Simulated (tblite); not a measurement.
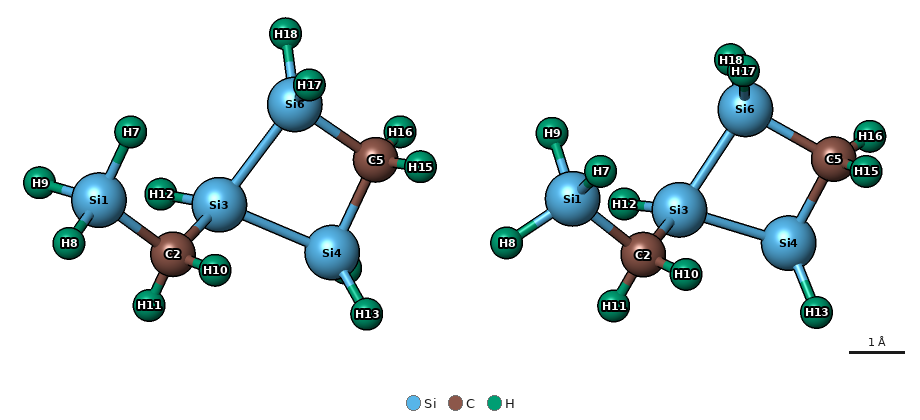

Two geometries of C$_{2}$H$_{12}$Si$_{4}$, drawn at one scale. One is the start of a relaxation, the other its converged end. A ball-and-stick model, seen at a tilt.

These are results of tblite, GFN2-xTB geometry optimisation, gas phase, not measurements. 

> Which of the two is the end point?

The left one is the relaxed one. An H atom moves most after the best rigid fit: 1.33 Å. By element the largest moves are H 1.33 Å, Si 0.32 Å, C 0.22 Å. Some distances before and after: Si–Si 2.732 → 3.051 Å, Si–Si 2.199 → 2.348 Å, C–Si 1.839 → 1.913 Å, C–Si 1.864 → 1.932 Å. Among the angles between lasting bonds that change: Si–Si–H 108.9° → 120.7°, Si–C–Si 94.2° → 104.2°, Si–Si–H 113.0° → 121.4°. Among other motions, torsion angles change about C–Si by about 50°. After 169 geometry steps the energy has fallen by 0.897 eV. The run took 5.2 s on 1 thread of Intel(R) Xeon(R) Processor @ 2.50GHz, on a shared host.
